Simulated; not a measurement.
# Molecular dynamics of SiHCl$_{2}$F (part 1 of 4)

SiHCl$_{2}$F, computed with RKS PBE-D4/STO-3G.

It belongs to a series of runs on one base structure; here: dynamics from the start.

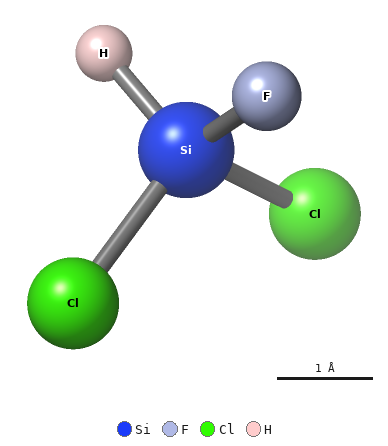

The structure as given in the input (ball-and-stick view, seen at a tilt). Bond lengths as drawn: Cl–Si 2.11 Å, F–Si 1.63 Å and H–Si 1.46 Å.

Input file
```yaml
crystal:
  periodic: [false, false, false]
  atoms:
    - { symbol: Si, position_ang: [-0.003448, -0.006683, -0.00336] }
    - { symbol: F, position_ang: [0.016098, 0.027477, 1.62808] }
    - { symbol: Cl, position_ang: [1.990009, -0.004277, -0.705134] }
    - { symbol: Cl, position_ang: [-0.997977, 1.72089, -0.705586] }
    - { symbol: H, position_ang: [-0.686981, -1.190707, -0.5288] }
basis:
  gaussian: { orbitals: STO-3G }
hamiltonian:
  xc: pbe
  dispersion: d4
md:
  timestep: 0.5
  n_steps: 500
  ensemble: nve
  temperature: 300.0
  initial_velocities: maxwell_boltzmann
  seed: 81678
  masses: [{ species: H, mass: 2.014 }]
```

Hardware: 1 thread of Arm Neoverse V1, 24 GiB of memory available, shared host.

Command:
```bash
dft run input.yaml --threads 1 --pin off --max-ram 2048MiB --backend cpu --events-out ev --progress --plain --runs-dir out
```

The program's output
```
Engine: dft, aarch64-unknown-linux-gnu
Functional definition: PBE
  parameter kappa = 0.804
  parameter beta = 0.06672455060314922
  exchange = pbe_x(kappa = kappa, mu = beta*pi^2/3)
  correlation = pbe_c(beta = beta)
420 factors; integrals over basis functions are off by at most 8.6e-6 eV
mean field evaluation 1: about -35233.7623 eV, gradient 3.0e1 eV
mean field evaluation 2: about -35230.7871 eV, gradient 4.3e1 eV
mean field evaluation 4: about -35237.6439 eV, gradient 3.1e0 eV
mean field evaluation 8: about -35237.6724 eV, gradient 2.6e-2 eV
mean field -35237.67238123 eV, -1294.9605750578 hartree, gradient 1.2e-5 eV, S^2 0.000000; 0 other end points of the search recorded, 0 dependent functions left out
the calculation of the forces begins
reference -35237.67239748 eV, -1294.9605756552 hartree; 29, 29 occupied and 4, 4 virtual orbitals, 420 factors
md step     0: t =     0.00 fs  T =   300.0 K  F+E_penalty+E_count = -35237.81251046 eV  E_kin = 0.116334 eV  conserved = -35237.69617646 eV  (20 SCF iters)
these checks for a lower state are left out or cut short: starts, cluster_reference, orbital_swaps, neighbouring_geometries, increment
420 factors; integrals over basis functions are off by at most 8.6e-6 eV
mean field evaluation 16: about -35237.6719 eV, gradient 3.4e-4 eV
mean field -35237.67191830 eV, -1294.9605580458 hartree, gradient 8.6e-6 eV, S^2 0.000000; 0 other end points of the search recorded, 0 dependent functions left out
the calculation of the forces begins
reference -35237.67193457 eV, -1294.9605586434 hartree; 29, 29 occupied and 4, 4 virtual orbitals, 420 factors
md step     1: t =     0.50 fs  T =   299.0 K  F+E_penalty+E_count = -35237.81210913 eV  E_kin = 0.115933 eV  conserved = -35237.69617633 eV  (19 SCF iters)
[... from here on the SCF iterations and repeated set-up lines of each step are left out, up to the last step ...]
md step     2: t =     1.00 fs  T =   296.1 K  F+E_penalty+E_count = -35237.81100312 eV  E_kin = 0.114828 eV  conserved = -35237.69617494 eV  (19 SCF iters)
md step     3: t =     1.50 fs  T =   291.5 K  F+E_penalty+E_count = -35237.80921700 eV  E_kin = 0.113045 eV  conserved = -35237.69617222 eV  (19 SCF iters)
md step     4: t =     2.00 fs  T =   285.3 K  F+E_penalty+E_count = -35237.80679844 eV  E_kin = 0.110630 eV  conserved = -35237.69616820 eV  (19 SCF iters)
md step     5: t =     2.50 fs  T =   277.6 K  F+E_penalty+E_count = -35237.80381530 eV  E_kin = 0.107652 eV  conserved = -35237.69616315 eV  (19 SCF iters)
md step     6: t =     3.00 fs  T =   268.7 K  F+E_penalty+E_count = -35237.80035107 eV  E_kin = 0.104194 eV  conserved = -35237.69615748 eV  (19 SCF iters)
md step     7: t =     3.50 fs  T =   258.8 K  F+E_penalty+E_count = -35237.79649902 eV  E_kin = 0.100348 eV  conserved = -35237.69615149 eV  (19 SCF iters)
md step     8: t =     4.00 fs  T =   248.1 K  F+E_penalty+E_count = -35237.79235642 eV  E_kin = 0.096211 eV  conserved = -35237.69614563 eV  (19 SCF iters)
md step     9: t =     4.50 fs  T =   236.9 K  F+E_penalty+E_count = -35237.78801824 eV  E_kin = 0.091878 eV  conserved = -35237.69614022 eV  (19 SCF iters)
md step    10: t =     5.00 fs  T =   225.5 K  F+E_penalty+E_count = -35237.78357183 eV  E_kin = 0.087436 eV  conserved = -35237.69613545 eV  (19 SCF iters)
md step    11: t =     5.50 fs  T =   213.9 K  F+E_penalty+E_count = -35237.77909275 eV  E_kin = 0.082961 eV  conserved = -35237.69613166 eV  (19 SCF iters)
md step    12: t =     6.00 fs  T =   202.5 K  F+E_penalty+E_count = -35237.77464138 eV  E_kin = 0.078513 eV  conserved = -35237.69612886 eV  (19 SCF iters)
md step    13: t =     6.50 fs  T =   191.2 K  F+E_penalty+E_count = -35237.77026177 eV  E_kin = 0.074135 eV  conserved = -35237.69612706 eV  (19 SCF iters)
md step    14: t =     7.00 fs  T =   180.1 K  F+E_penalty+E_count = -35237.76598188 eV  E_kin = 0.069856 eV  conserved = -35237.69612613 eV  (17 SCF iters)
md step    15: t =     7.50 fs  T =   169.4 K  F+E_penalty+E_count = -35237.76181569 eV  E_kin = 0.065690 eV  conserved = -35237.69612608 eV  (19 SCF iters)
md step    16: t =     8.00 fs  T =   159.0 K  F+E_penalty+E_count = -35237.75776492 eV  E_kin = 0.061640 eV  conserved = -35237.69612533 eV  (19 SCF iters)
md step    17: t =     8.50 fs  T =   148.8 K  F+E_penalty+E_count = -35237.75382836 eV  E_kin = 0.057703 eV  conserved = -35237.69612554 eV  (19 SCF iters)
md step    18: t =     9.00 fs  T =   138.9 K  F+E_penalty+E_count = -35237.75000090 eV  E_kin = 0.053875 eV  conserved = -35237.69612549 eV  (18 SCF iters)
md step    19: t =     9.50 fs  T =   129.3 K  F+E_penalty+E_count = -35237.74628267 eV  E_kin = 0.050158 eV  conserved = -35237.69612491 eV  (18 SCF iters)
md step    20: t =    10.00 fs  T =   120.1 K  F+E_penalty+E_count = -35237.74268292 eV  E_kin = 0.046559 eV  conserved = -35237.69612350 eV  (18 SCF iters)
md step    21: t =    10.50 fs  T =   111.2 K  F+E_penalty+E_count = -35237.73922387 eV  E_kin = 0.043103 eV  conserved = -35237.69612119 eV  (21 SCF iters)
md step    22: t =    11.00 fs  T =   102.7 K  F+E_penalty+E_count = -35237.73594254 eV  E_kin = 0.039825 eV  conserved = -35237.69611795 eV  (18 SCF iters)
md step    23: t =    11.50 fs  T =    94.8 K  F+E_penalty+E_count = -35237.73289069 eV  E_kin = 0.036777 eV  conserved = -35237.69611395 eV  (18 SCF iters)
md step    24: t =    12.00 fs  T =    87.7 K  F+E_penalty+E_count = -35237.73013220 eV  E_kin = 0.034023 eV  conserved = -35237.69610948 eV  (18 SCF iters)
md step    25: t =    12.50 fs  T =    81.6 K  F+E_penalty+E_count = -35237.72773834 eV  E_kin = 0.031633 eV  conserved = -35237.69610496 eV  (18 SCF iters)
md step    26: t =    13.00 fs  T =    76.5 K  F+E_penalty+E_count = -35237.72578112 eV  E_kin = 0.029680 eV  conserved = -35237.69610088 eV  (18 SCF iters)
md step    27: t =    13.50 fs  T =    72.8 K  F+E_penalty+E_count = -35237.72432551 eV  E_kin = 0.028228 eV  conserved = -35237.69609772 eV  (19 SCF iters)
md step    28: t =    14.00 fs  T =    70.5 K  F+E_penalty+E_count = -35237.72342160 eV  E_kin = 0.027326 eV  conserved = -35237.69609594 eV  (19 SCF iters)
md step    29: t =    14.50 fs  T =    69.6 K  F+E_penalty+E_count = -35237.72309771 eV  E_kin = 0.027002 eV  conserved = -35237.69609586 eV  (18 SCF iters)
md step    30: t =    15.00 fs  T =    70.3 K  F+E_penalty+E_count = -35237.72335530 eV  E_kin = 0.027258 eV  conserved = -35237.69609758 eV  (18 SCF iters)
md step    31: t =    15.50 fs  T =    72.4 K  F+E_penalty+E_count = -35237.72416685 eV  E_kin = 0.028066 eV  conserved = -35237.69610108 eV  (18 SCF iters)
md step    32: t =    16.00 fs  T =    75.7 K  F+E_penalty+E_count = -35237.72547675 eV  E_kin = 0.029371 eV  conserved = -35237.69610610 eV  (19 SCF iters)
md step    33: t =    16.50 fs  T =    80.2 K  F+E_penalty+E_count = -35237.72720522 eV  E_kin = 0.031093 eV  conserved = -35237.69611222 eV  (19 SCF iters)
md step    34: t =    17.00 fs  T =    85.5 K  F+E_penalty+E_count = -35237.72925493 eV  E_kin = 0.033136 eV  conserved = -35237.69611893 eV  (18 SCF iters)
md step    35: t =    17.50 fs  T =    91.3 K  F+E_penalty+E_count = -35237.73151936 eV  E_kin = 0.035394 eV  conserved = -35237.69612564 eV  (18 SCF iters)
md step    36: t =    18.00 fs  T =    97.4 K  F+E_penalty+E_count = -35237.73389177 eV  E_kin = 0.037760 eV  conserved = -35237.69613185 eV  (19 SCF iters)
md step    37: t =    18.50 fs  T =   103.5 K  F+E_penalty+E_count = -35237.73627380 eV  E_kin = 0.040137 eV  conserved = -35237.69613709 eV  (18 SCF iters)
md step    38: t =    19.00 fs  T =   109.4 K  F+E_penalty+E_count = -35237.73858267 eV  E_kin = 0.042442 eV  conserved = -35237.69614104 eV  (18 SCF iters)
md step    39: t =    19.50 fs  T =   115.0 K  F+E_penalty+E_count = -35237.74075624 eV  E_kin = 0.044613 eV  conserved = -35237.69614354 eV  (19 SCF iters)
md step    40: t =    20.00 fs  T =   120.2 K  F+E_penalty+E_count = -35237.74275559 eV  E_kin = 0.046611 eV  conserved = -35237.69614460 eV  (18 SCF iters)
md step    41: t =    20.50 fs  T =   124.9 K  F+E_penalty+E_count = -35237.74456503 eV  E_kin = 0.048421 eV  conserved = -35237.69614436 eV  (19 SCF iters)
md step    42: t =    21.00 fs  T =   129.1 K  F+E_penalty+E_count = -35237.74618971 eV  E_kin = 0.050047 eV  conserved = -35237.69614309 eV  (18 SCF iters)
md step    43: t =    21.50 fs  T =   132.8 K  F+E_penalty+E_count = -35237.74765136 eV  E_kin = 0.051510 eV  conserved = -35237.69614113 eV  (19 SCF iters)
md step    44: t =    22.00 fs  T =   136.3 K  F+E_penalty+E_count = -35237.74898287 eV  E_kin = 0.052844 eV  conserved = -35237.69613893 eV  (22 SCF iters)
md step    45: t =    22.50 fs  T =   139.5 K  F+E_penalty+E_count = -35237.75022186 eV  E_kin = 0.054085 eV  conserved = -35237.69613673 eV  (18 SCF iters)
md step    46: t =    23.00 fs  T =   142.5 K  F+E_penalty+E_count = -35237.75140484 eV  E_kin = 0.055270 eV  conserved = -35237.69613495 eV  (18 SCF iters)
md step    47: t =    23.50 fs  T =   145.5 K  F+E_penalty+E_count = -35237.75256144 eV  E_kin = 0.056428 eV  conserved = -35237.69613385 eV  (18 SCF iters)
md step    48: t =    24.00 fs  T =   148.5 K  F+E_penalty+E_count = -35237.75370990 eV  E_kin = 0.057576 eV  conserved = -35237.69613363 eV  (18 SCF iters)
md step    49: t =    24.50 fs  T =   151.4 K  F+E_penalty+E_count = -35237.75485393 eV  E_kin = 0.058720 eV  conserved = -35237.69613438 eV  (18 SCF iters)
md step    50: t =    25.00 fs  T =   154.3 K  F+E_penalty+E_count = -35237.75598122 eV  E_kin = 0.059845 eV  conserved = -35237.69613608 eV  (18 SCF iters)
md step    51: t =    25.50 fs  T =   157.1 K  F+E_penalty+E_count = -35237.75706367 eV  E_kin = 0.060925 eV  conserved = -35237.69613861 eV  (18 SCF iters)
md step    52: t =    26.00 fs  T =   159.7 K  F+E_penalty+E_count = -35237.75805929 eV  E_kin = 0.061918 eV  conserved = -35237.69614174 eV  (18 SCF iters)
md step    53: t =    26.50 fs  T =   161.9 K  F+E_penalty+E_count = -35237.75891639 eV  E_kin = 0.062770 eV  conserved = -35237.69614589 eV  (18 SCF iters)
md step    54: t =    27.00 fs  T =   163.6 K  F+E_penalty+E_count = -35237.75957536 eV  E_kin = 0.063426 eV  conserved = -35237.69614922 eV  (18 SCF iters)
md step    55: t =    27.50 fs  T =   164.6 K  F+E_penalty+E_count = -35237.75997885 eV  E_kin = 0.063827 eV  conserved = -35237.69615228 eV  (19 SCF iters)
md step    56: t =    28.00 fs  T =   164.8 K  F+E_penalty+E_count = -35237.76007419 eV  E_kin = 0.063920 eV  conserved = -35237.69615460 eV  (19 SCF iters)
md step    57: t =    28.50 fs  T =   164.2 K  F+E_penalty+E_count = -35237.75982035 eV  E_kin = 0.063664 eV  conserved = -35237.69615589 eV  (18 SCF iters)
md step    58: t =    29.00 fs  T =   162.6 K  F+E_penalty+E_count = -35237.75919263 eV  E_kin = 0.063037 eV  conserved = -35237.69615592 eV  (18 SCF iters)
md step    59: t =    29.50 fs  T =   160.0 K  F+E_penalty+E_count = -35237.75818614 eV  E_kin = 0.062032 eV  conserved = -35237.69615461 eV  (18 SCF iters)
md step    60: t =    30.00 fs  T =   156.4 K  F+E_penalty+E_count = -35237.75681749 eV  E_kin = 0.060665 eV  conserved = -35237.69615200 eV  (18 SCF iters)
md step    61: t =    30.50 fs  T =   152.1 K  F+E_penalty+E_count = -35237.75512416 eV  E_kin = 0.058976 eV  conserved = -35237.69614826 eV  (18 SCF iters)
md step    62: t =    31.00 fs  T =   147.0 K  F+E_penalty+E_count = -35237.75316180 eV  E_kin = 0.057018 eV  conserved = -35237.69614370 eV  (18 SCF iters)
md step    63: t =    31.50 fs  T =   141.5 K  F+E_penalty+E_count = -35237.75099936 eV  E_kin = 0.054861 eV  conserved = -35237.69613873 eV  (18 SCF iters)
md step    64: t =    32.00 fs  T =   135.6 K  F+E_penalty+E_count = -35237.74871298 eV  E_kin = 0.052579 eV  conserved = -35237.69613391 eV  (18 SCF iters)
md step    65: t =    32.50 fs  T =   129.6 K  F+E_penalty+E_count = -35237.74637850 eV  E_kin = 0.050249 eV  conserved = -35237.69612945 eV  (18 SCF iters)
md step    66: t =    33.00 fs  T =   123.6 K  F+E_penalty+E_count = -35237.74406453 eV  E_kin = 0.047939 eV  conserved = -35237.69612514 eV  (18 SCF iters)
md step    67: t =    33.50 fs  T =   117.9 K  F+E_penalty+E_count = -35237.74182903 eV  E_kin = 0.045706 eV  conserved = -35237.69612260 eV  (18 SCF iters)
md step    68: t =    34.00 fs  T =   112.4 K  F+E_penalty+E_count = -35237.73971123 eV  E_kin = 0.043590 eV  conserved = -35237.69612125 eV  (18 SCF iters)
md step    69: t =    34.50 fs  T =   107.3 K  F+E_penalty+E_count = -35237.73773292 eV  E_kin = 0.041612 eV  conserved = -35237.69612101 eV  (23 SCF iters)
md step    70: t =    35.00 fs  T =   102.6 K  F+E_penalty+E_count = -35237.73589866 eV  E_kin = 0.039777 eV  conserved = -35237.69612167 eV  (18 SCF iters)
md step    71: t =    35.50 fs  T =    98.2 K  F+E_penalty+E_count = -35237.73419908 eV  E_kin = 0.038076 eV  conserved = -35237.69612290 eV  (18 SCF iters)
md step    72: t =    36.00 fs  T =    94.1 K  F+E_penalty+E_count = -35237.73261590 eV  E_kin = 0.036492 eV  conserved = -35237.69612432 eV  (18 SCF iters)
md step    73: t =    36.50 fs  T =    90.3 K  F+E_penalty+E_count = -35237.73112796 eV  E_kin = 0.035002 eV  conserved = -35237.69612552 eV  (19 SCF iters)
md step    74: t =    37.00 fs  T =    86.6 K  F+E_penalty+E_count = -35237.72971727 eV  E_kin = 0.033591 eV  conserved = -35237.69612618 eV  (18 SCF iters)
md step    75: t =    37.50 fs  T =    83.2 K  F+E_penalty+E_count = -35237.72837430 eV  E_kin = 0.032248 eV  conserved = -35237.69612604 eV  (18 SCF iters)
md step    76: t =    38.00 fs  T =    79.9 K  F+E_penalty+E_count = -35237.72710187 eV  E_kin = 0.030977 eV  conserved = -35237.69612499 eV  (20 SCF iters)
md step    77: t =    38.50 fs  T =    76.8 K  F+E_penalty+E_count = -35237.72591708 eV  E_kin = 0.029794 eV  conserved = -35237.69612303 eV  (19 SCF iters)
md step    78: t =    39.00 fs  T =    74.1 K  F+E_penalty+E_count = -35237.72485120 eV  E_kin = 0.028731 eV  conserved = -35237.69612030 eV  (19 SCF iters)
md step    79: t =    39.50 fs  T =    71.8 K  F+E_penalty+E_count = -35237.72394771 eV  E_kin = 0.027831 eV  conserved = -35237.69611702 eV  (19 SCF iters)
md step    80: t =    40.00 fs  T =    70.0 K  F+E_penalty+E_count = -35237.72325863 eV  E_kin = 0.027145 eV  conserved = -35237.69611350 eV  (19 SCF iters)
md step    81: t =    40.50 fs  T =    68.9 K  F+E_penalty+E_count = -35237.72283978 eV  E_kin = 0.026730 eV  conserved = -35237.69611007 eV  (18 SCF iters)
md step    82: t =    41.00 fs  T =    68.7 K  F+E_penalty+E_count = -35237.72274551 eV  E_kin = 0.026638 eV  conserved = -35237.69610707 eV  (18 SCF iters)
md step    83: t =    41.50 fs  T =    69.4 K  F+E_penalty+E_count = -35237.72302333 eV  E_kin = 0.026919 eV  conserved = -35237.69610480 eV  (18 SCF iters)
md step    84: t =    42.00 fs  T =    71.2 K  F+E_penalty+E_count = -35237.72370918 eV  E_kin = 0.027606 eV  conserved = -35237.69610349 eV  (18 SCF iters)
md step    85: t =    42.50 fs  T =    74.1 K  F+E_penalty+E_count = -35237.72482361 eV  E_kin = 0.028720 eV  conserved = -35237.69610328 eV  (18 SCF iters)
md step    86: t =    43.00 fs  T =    78.0 K  F+E_penalty+E_count = -35237.72636937 eV  E_kin = 0.030265 eV  conserved = -35237.69610430 eV  (18 SCF iters)
md step    87: t =    43.50 fs  T =    83.1 K  F+E_penalty+E_count = -35237.72833023 eV  E_kin = 0.032224 eV  conserved = -35237.69610644 eV  (18 SCF iters)
md step    88: t =    44.00 fs  T =    89.1 K  F+E_penalty+E_count = -35237.73067188 eV  E_kin = 0.034562 eV  conserved = -35237.69610959 eV  (18 SCF iters)
md step    89: t =    44.50 fs  T =    96.0 K  F+E_penalty+E_count = -35237.73334394 eV  E_kin = 0.037230 eV  conserved = -35237.69611352 eV  (18 SCF iters)
md step    90: t =    45.00 fs  T =   103.6 K  F+E_penalty+E_count = -35237.73628359 eV  E_kin = 0.040166 eV  conserved = -35237.69611792 eV  (19 SCF iters)
md step    91: t =    45.50 fs  T =   111.7 K  F+E_penalty+E_count = -35237.73942020 eV  E_kin = 0.043298 eV  conserved = -35237.69612250 eV  (19 SCF iters)
md step    92: t =    46.00 fs  T =   120.1 K  F+E_penalty+E_count = -35237.74268044 eV  E_kin = 0.046554 eV  conserved = -35237.69612692 eV  (18 SCF iters)
md step    93: t =    46.50 fs  T =   128.6 K  F+E_penalty+E_count = -35237.74599372 eV  E_kin = 0.049863 eV  conserved = -35237.69613085 eV  (18 SCF iters)
md step    94: t =    47.00 fs  T =   137.1 K  F+E_penalty+E_count = -35237.74929710 eV  E_kin = 0.053163 eV  conserved = -35237.69613404 eV  (18 SCF iters)
md step    95: t =    47.50 fs  T =   145.5 K  F+E_penalty+E_count = -35237.75253914 eV  E_kin = 0.056403 eV  conserved = -35237.69613634 eV  (22 SCF iters)
md step    96: t =    48.00 fs  T =   153.6 K  F+E_penalty+E_count = -35237.75568245 eV  E_kin = 0.059545 eV  conserved = -35237.69613771 eV  (18 SCF iters)
```

The PBE-D4/STO-3G dynamics run behind this (5 atoms in its input) needed 8.7 min on one thread of Arm Neoverse V1. The machine was shared, so the time is rough. The program was a development build.
